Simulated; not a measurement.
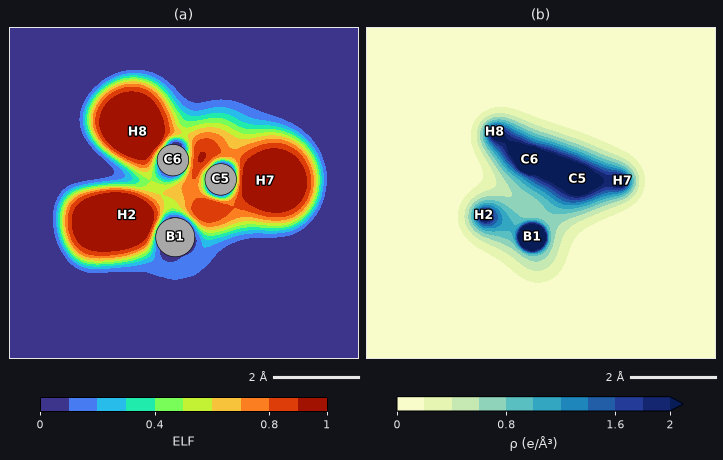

C₂H₃BF₂. (a) ELF; (b) electron density on the plane of atoms B1, C5 and H7. Grey discs cover the atomic cores in the ELF map.

A transition-state structure; geometry: PBE0-D4/def2-TZVP.

These are results of RKS PBE0-D4/def2-TZVPP, not measurements.

```xyz
8

B    -0.1427   -0.7833   -0.0823
H    -0.8444   -0.5401    0.9388
F    -0.9402   -1.1573   -1.1296
F     0.8818   -1.6329    0.2357
C     0.5702    0.7720   -0.4920
C    -0.1267    0.9651    0.5052
H     1.2323    0.9578   -1.3109
H    -0.6301    1.4187    1.3351
```

What do the fields say about this system?

Atoms in the plane: B, H and C. C–C (1.23 Å): the density is about 2.7 e/Å³ at the midpoint; the ELF peaks at about 0.85 between the atoms: a short, multiple covalent bond. C–B (1.76 Å): ρ is about 0.91 e/Å³ halfway, with its minimum of 0.75 e/Å³ about 1.2 Å from C; the ELF peaks at about 0.85 between the atoms, as expected for localised, covalent bonding. C–H (1.07 Å): ρ is about 2.1 e/Å³ halfway; the ELF climbs to about 1 towards the hydrogen, as it does in any bond to H; a covalent bond by its length. B–H (1.26 Å): ρ is about 1.1 e/Å³ halfway; the ELF climbs to about 1 towards the hydrogen (a covalent bond by its length).

A run of the PBE0-D4/def2-TZVPP calculation behind this (8 atoms in its input) took 1.5 s (wall time) on 4 threads of Arm Neoverse V2. Command: `dft run in.yaml --threads 4 --pin off --events-out ev --progress --plain --max-ram 9574MiB`. The host was shared, and the program was a development build.
